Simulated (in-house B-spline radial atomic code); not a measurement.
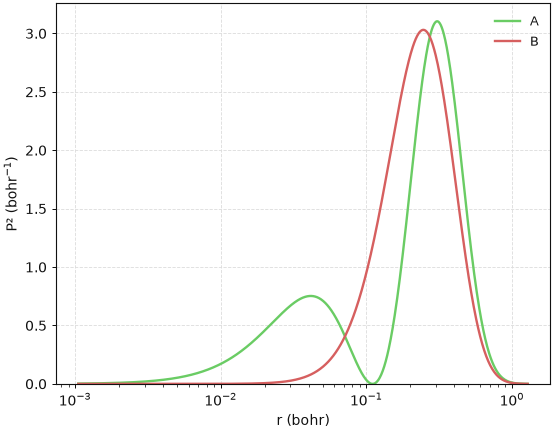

System: the K¹²⁺ ion, configuration [He] 2s2 2p3 (high spin). Method: non-relativistic PBEsol, spin-polarised, spherical fractional occupations, point nucleus, basis-set limit; computed with an in-house B-spline radial code.

The plot shows the radial probability densities P² of 2p up and 2s up.

### Which curve belongs to which orbital?

A is 2s up; B is 2p up. 2p up: outer maximum at 0.246 bohr, ⟨r⟩ = 0.315 bohr, 0 nodes, eigenvalue −681.1 eV; 2s up: outer maximum at 0.306 bohr, ⟨r⟩ = 0.361 bohr, 1 node, eigenvalue −735.6 eV.

The run behind this took 0.06 s of wall time on one thread (processor not recorded).
